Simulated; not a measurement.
A series of calculations on C2H10OSi3

Part 1: Relaxation

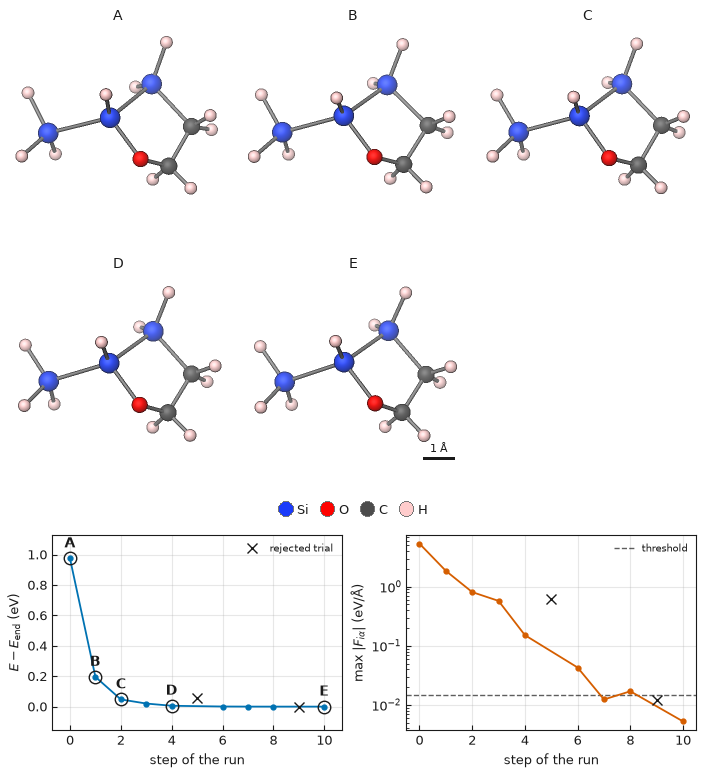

Frames of a relaxation of C₂H₁₀OSi₃, marked on the history of the run. A ball-and-stick model, seen at a tilt.

The run was meant to prepare an end point of a later path (torsion) calculation, from a guessed geometry; whether the relaxed structure still is that end point isn't judged here.

Computed with RKS PBE0-D4/STO-3G. Settings: no spin polarisation; force threshold 0.015 eV/Å; at most 40 steps.

### What happens along the run?

Over 8 accepted moves (10 points after the start) the energy falls by 0.975 eV. The largest force component goes from 5.4 to 0.0053 eV/Å. The line search rejected the trial steps at points 5, 9 of the run, counted from 0. The largest move after the best rigid fit is that of an H atom, 0.38 Å. Largest moves by element: H 0.38 Å, O 0.21 Å, Si 0.15 Å, C 0.10 Å. Near-neighbour distances that change, for instance: C–O 1.347 → 1.456 Å, Si–Si 2.326 → 2.242 Å, H–Si 1.511 → 1.444 Å, Si–Si 2.311 → 2.255 Å. Bond angles that change, for instance: Si–O–C 117.8° → 108.6°, O–C–H 113.9° → 106.3°, C–C–H 115.8° → 109.1°. From step 0 to 1: an H atom moves most (0.19 Å), energy −0.779 eV. From step 1 to 2: an H atom moves most (0.12 Å), energy −0.148 eV. From step 2 to 4: an H atom moves most (0.16 Å), energy −0.042 eV. From step 4 to 10: an H atom moves most (0.10 Å), energy −0.006 eV.

Limits of the set-up: STO-3G is a minimal basis, so the numbers are rough.

Part 2: Relaxation

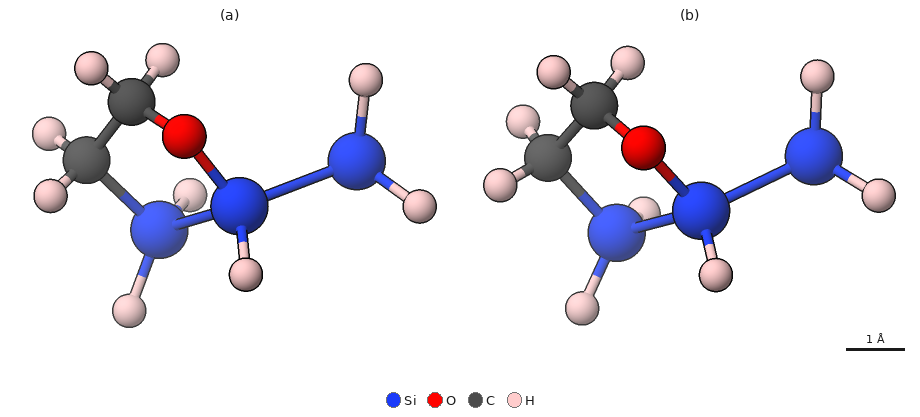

The structure of C2H10OSi3 before (left) and after (right) a relaxation, at one scale.

A ball-and-stick model, seen at a tilt.

The run was meant to prepare an end point of a later path (torsion) calculation, from a guessed geometry; whether the relaxed structure still is that end point isn't judged here.

Theory: RKS PBE0-D4/STO-3G.

Input
```yaml
crystal:
  periodic: [false, false, false]
  atoms:
    - { symbol: Si, position_ang: [0.612, -1.1163, 2.3867] }
    - { symbol: Si, position_ang: [1.0203, 0.2921, 0.6009] }
    - { symbol: O, position_ang: [1.03021, 1.92579, 1.03735] }
    - { symbol: C, position_ang: [2.21919, 2.49638, 1.31223] }
    - { symbol: C, position_ang: [3.33534, 2.09153, 0.29415] }
    - { symbol: Si, position_ang: [3.27333, 0.17773, 0.03238] }
    - { symbol: H, position_ang: [1.7829, -1.865, 2.7759] }
    - { symbol: H, position_ang: [0.17, -0.2507, 3.5433] }
    - { symbol: H, position_ang: [-0.5306, -1.9987, 2.0752] }
    - { symbol: H, position_ang: [0.1252, 0.04528, -0.57718] }
    - { symbol: H, position_ang: [2.18535, 3.54819, 1.36711] }
    - { symbol: H, position_ang: [2.55945, 2.15135, 2.34425] }
    - { symbol: H, position_ang: [4.39176, 2.39297, 0.57489] }
    - { symbol: H, position_ang: [3.11402, 2.51651, -0.67049] }
    - { symbol: H, position_ang: [4.09203, -0.50826, 1.09038] }
    - { symbol: H, position_ang: [3.57382, -0.234, -1.38537] }
basis:
  gaussian: { orbitals: STO-3G }
hamiltonian:
  xc: pbe0
  dispersion: d4
relax:
  f_tol: 0.015
  max_steps: 40
```

Launched with:
```bash
dft run input.yaml --threads 1 --pin off --max-ram 2048MiB --backend cpu --events-out ev --progress --plain --runs-dir out
```

Describe what moved and what it gained.

The energy falls by 23.0 kcal/mol in 9 geometry steps. The largest force component goes from 5.1 to 0.014 eV/Å. The largest move after the best rigid fit is that of H15, 0.34 Å. By element the largest moves are H 0.34 Å, O 0.24 Å, Si 0.13 Å, C 0.11 Å. Near-neighbour distances that change, for instance: O3–C4 1.347 → 1.456 Å, Si2–Si6 2.326 → 2.242 Å, Si1–H8 1.511 → 1.444 Å, Si6–H15 1.503 → 1.444 Å. Among the angles between lasting bonds that change: Si2–O3–C4 117.8° → 108.5°, O3–C4–H11 113.9° → 106.3°, Si1–Si2–Si6 109.3° → 116.1°.

Limits of the set-up: STO-3G is a minimal basis, so the numbers are rough.

Part 3: Path

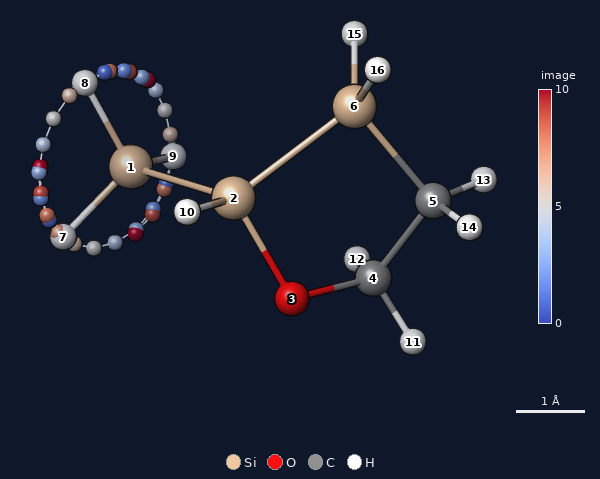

A nudged-elastic-band calculation for C$_{2}$H$_{10}$OSi$_{3}$. Images are numbered from 0 (start) to 10 (end). The start is drawn whole; smaller spheres mark the moving atoms (H) in the later images, joined by lines and coloured by the number of the image. Style: ball-and-stick. Shown at a tilt.

The calculation used RKS PBE0-D4/STO-3G. Settings: 9 movable images; climbing image; force threshold 0.05 eV/Å; iteration limit 40; starting path through a guess of the saddle point.

Question: Describe the path and its energy.

Answer: The motion is a rotation about the Si1–Si2 bond by about 175°. No bond forms or breaks between the ends. Relative to the start the highest point is image 10 at +1.92 kJ/mol and the end lies at +1.92 kJ/mol, but the profile dips to +0.04 kJ/mol at image 7 on the way, so there is an intermediate minimum on the way. The band converged in 8 iterations. The largest component of the band force went from 19 to 0.049 eV/Å.

Limits of the set-up: STO-3G is a minimal basis, so the numbers are rough.

The run took 10 min on 1 thread of Arm Neoverse N1, on a shared host, peak memory 0.24 GiB.
